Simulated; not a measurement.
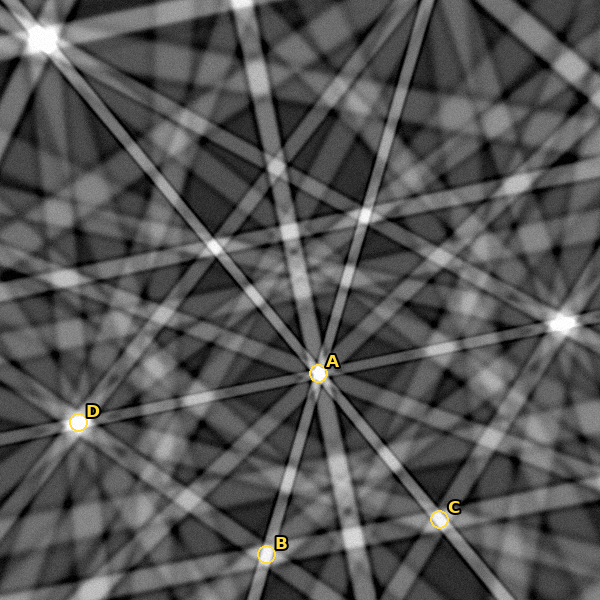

Simulated Kikuchi (electron backscatter) pattern at 20 kV: kinematic bands of width 2θ(Bragg) in gnomonic projection, seen from the camera side; the frame spans ±37° from its centre. Crystal: ThP, space group Pnma (No. 62), a = 7.05 Å, b = 4.28 Å, c = 7.95 Å. Structure: the input geometry of an electronic-structure calculation (not necessarily at equilibrium); the starting structure was generated, so it need not be a known form of this composition.

Pole A is [100] and pole B is [311].

Index the poles C and D.

Answer. C is [3-11], 23.1° from A and 21.4° from B. D is [110], 31.2° from A and 28.0° from B.

Which band joins A and B, and how wide is it?

Answer. It comes from the planes common to both zones. The strongest order is 0 1 -1 with d = 3.768 Å, so the band is 2θ = 1.3° wide (λ = 0.0859 Å).

Run time: the PBE single point behind this (8 atoms in its input) took 9.9 s on 4 threads of Arm Neoverse N1, with a peak memory of 0.75 GiB. The host was shared with other jobs. The program was a development build.
